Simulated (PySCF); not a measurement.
Input

```
{"job": {"kind": "uv", "xc": "wB97X-D", "basis": "def2-SVPD", "ip": false, "nstates": 15}, "charge": 0, "multiplicity": 1}
Ge    -0.168215    -0.041085    -0.142217
O     -0.261183    -0.034073     1.594564
C     -1.498803     0.038709     2.266222
H     -2.030993     0.980156     2.045778
H     -1.291844     0.000202     3.345283
H     -2.159046    -0.807527     2.008214
O      1.526620    -0.059877    -0.534884
C      1.948765    -0.023328    -1.879810
H      1.577842    -0.892401    -2.450555
H      3.047519    -0.049485    -1.882229
H      1.619129     0.899312    -2.388067
Cl    -1.121577     1.685731    -0.982711
Cl    -1.157572    -1.748444    -0.977378
```

Command:

```sh
OMP_NUM_THREADS=1 python probes_run.py task.json out
```

Geometry: PBE0-D3(BJ)/def2-SVP.

Method: wB97X-D/def2-SVPD, SCF density, gas phase in PySCF.

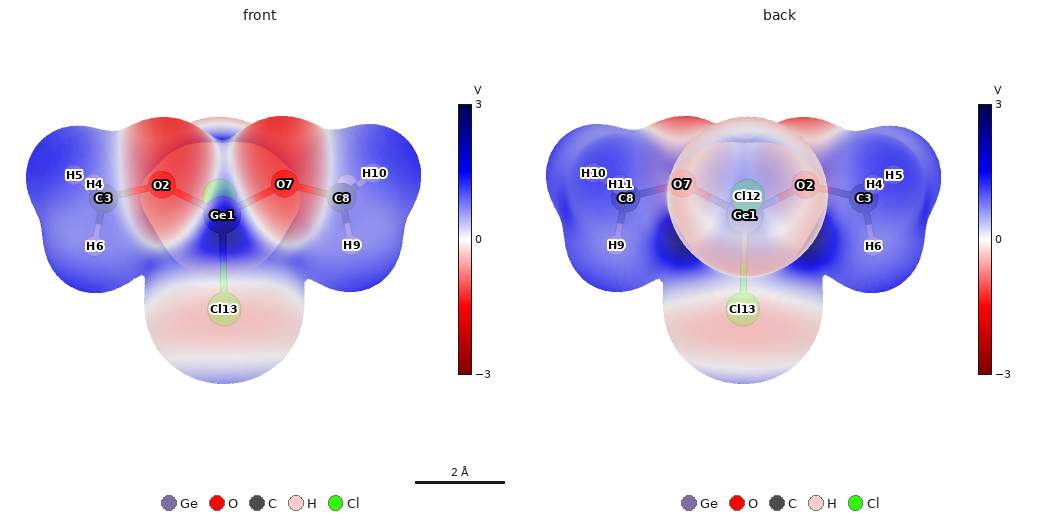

C$_{2}$H$_{6}$Cl$_{2}$GeO$_{2}$ (Ge(OMe)2Cl2). The molecular electrostatic potential painted on the density surface at 0.004 e/bohr³, seen from the front and from behind; the colour scale runs from red (negative) to blue (positive).

Describe the electrostatic potential map.

Answer. The most negative region (about −1.3 V, or −30 kcal/mol for a unit charge) lies over O2 and O7, the most positive (about +2.5 V, or +58 kcal/mol for a unit charge) over Ge1. Cl12 shows a σ-hole: about +0.6 V, or +14 kcal/mol for a unit charge at the tip opposite its bond, against about −0.2 V on its flanks. Cl13 shows a σ-hole: about +0.5 V, or +12 kcal/mol for a unit charge at the tip opposite its bond, against about −0.2 V on its flanks.

The TDDFT wB97X-D/def2-SVPD run behind this (13 atoms in its input) took 4.3 min of wall time on one thread of Intel Xeon at 2.5 GHz, with a peak memory of 1.1 GiB. The host was shared with other jobs, which can slow a run.
